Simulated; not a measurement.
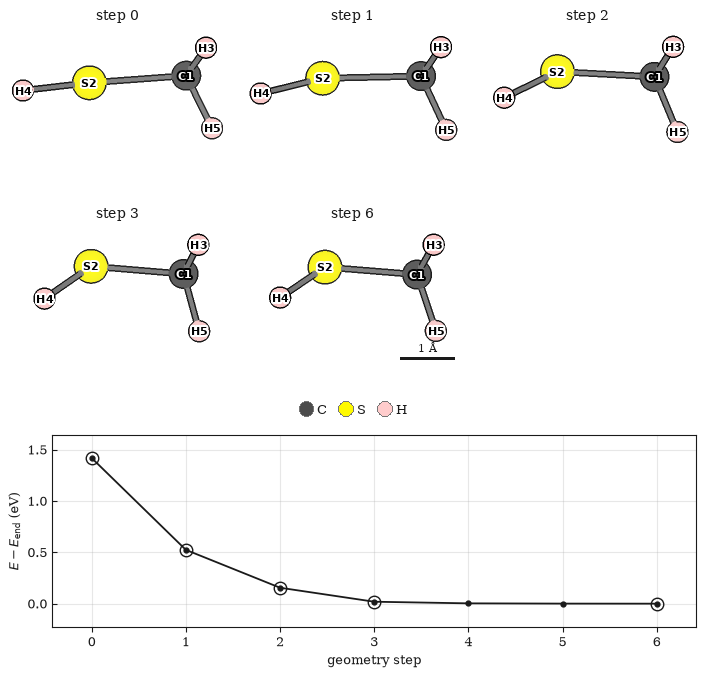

Frames of a relaxation of CH$_{3}$S (charge −1), marked on the history of the run. A ball-and-stick model, seen at a tilt.

Level of theory: RKS PBE-D4/def2-SVPD. Settings: force threshold 0.03 eV/Å; at most 250 steps.

Question: What happens along the run?

Answer: Over 6 geometry steps the energy falls by 1.418 eV. Largest force component: 3.6 eV/Å at the start, 0.0056 eV/Å at the end. The atom that moves furthest after the best rigid fit is H4 (0.48 Å). By element the largest moves are H 0.48 Å, S 0.41 Å, C 0.08 Å. Some distances before and after: S2–H4 1.360 → 1.451 Å, C1–S2 1.820 → 1.764 Å, C1–H3 1.098 → 1.113 Å. Among the angles between lasting bonds that change: C1–S2–H4 156.8° → 113.2°, H3–C1–H5 107.0° → 110.4°. Among other motions, groups turn about C1–S2 by about 25°. The run took 6 s on 2 threads of Intel Xeon Platinum 8488C, on a shared host. From step 0 to 1: S2 moves most (0.19 Å), energy −0.894 eV. From step 1 to 2: S and H atoms move most (0.19 Å), energy −0.369 eV. From step 2 to 3: H4 moves most (0.20 Å), energy −0.136 eV. From step 3 to 6: C1 moves most (0.04 Å), energy −0.019 eV.

```json
{"step": "0", "E − E(0), eV": "0.0000", "largest force component, eV/Å": "3.6072"}
{"step": "1", "E − E(0), eV": "-0.8943", "largest force component, eV/Å": "1.5766"}
{"step": "2", "E − E(0), eV": "-1.2631", "largest force component, eV/Å": "1.0171"}
{"step": "3", "E − E(0), eV": "-1.3994", "largest force component, eV/Å": "0.4647"}
{"step": "4", "E − E(0), eV": "-1.4152", "largest force component, eV/Å": "0.1682"}
{"step": "5", "E − E(0), eV": "-1.4177", "largest force component, eV/Å": "0.1172"}
{"step": "6", "E − E(0), eV": "-1.4183", "largest force component, eV/Å": "0.0056"}
```
